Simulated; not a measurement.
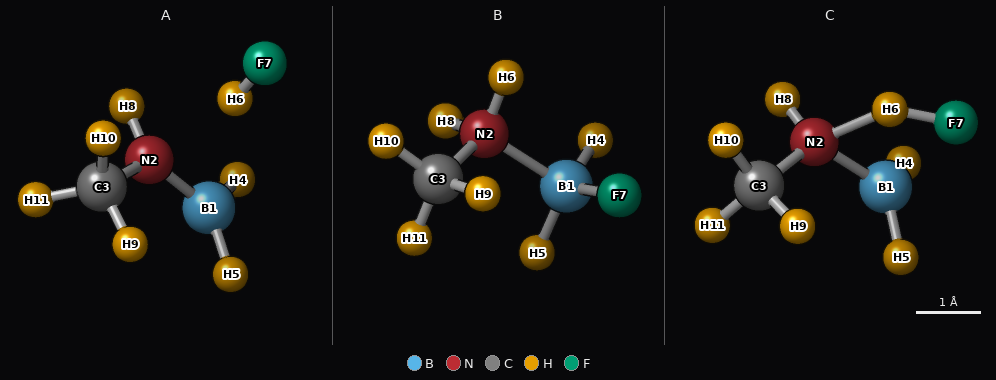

Three geometries of CH$_{7}$BFN: a saddle point and the two minima that it joins, in shuffled order. The picture is a ball-and-stick view, seen at a tilt. Sticks join atoms that are closer than about 1.2 times the sum of their covalent radii (a little more with hydrogen).

Stationary points at PBE0-D4/def2-TZVP, single-point energies with CCSD(T)/CBS (def2-TZVPP where no basis is named). The energies are electronic, without zero-point or thermal terms, and both ends are the minima reached downhill from the saddle, with any fragments still in contact. CCSD(T)/CBS stands for a frozen-core estimate: MP2 correlation extrapolated from def2-TZVPP and def2-QZVPP, CCSD(T) minus MP2 from the smaller set.

Identify the saddle point and describe the reaction.

Frame C is the saddle point. Counted by bonded pieces, A holds CH₆BN + HF and B holds CH₇BFN. From A over the saddle to B, bonds form: B1–F7 (3.31 → 1.84 → 1.40 Å), N2–H6 (1.91 → 1.40 → 1.02 Å). A bond breaks: H6–F7 (0.94 → 1.08 → 2.59 Å). The saddle has one imaginary mode, 724i cm⁻¹. With CCSD(T)/CBS the barrier is 17.8 kcal/mol from A and 36.3 kcal/mol from B, and B lies 18.5 kcal/mol below A.

Time and hardware: 3 of the runs behind this (PBE0-D4/def2-TZVP vibrational analysis; inputs of 11 atoms) took 2.6 to 2.7 min of wall time each, on 4 threads of Intel Xeon at 2.5 GHz. Launch command: `dft run in.yaml --threads 4 --pin off --events-out ev --progress --plain --max-ram 9574MiB`. The hosts were shared with other jobs. The program was a development build.
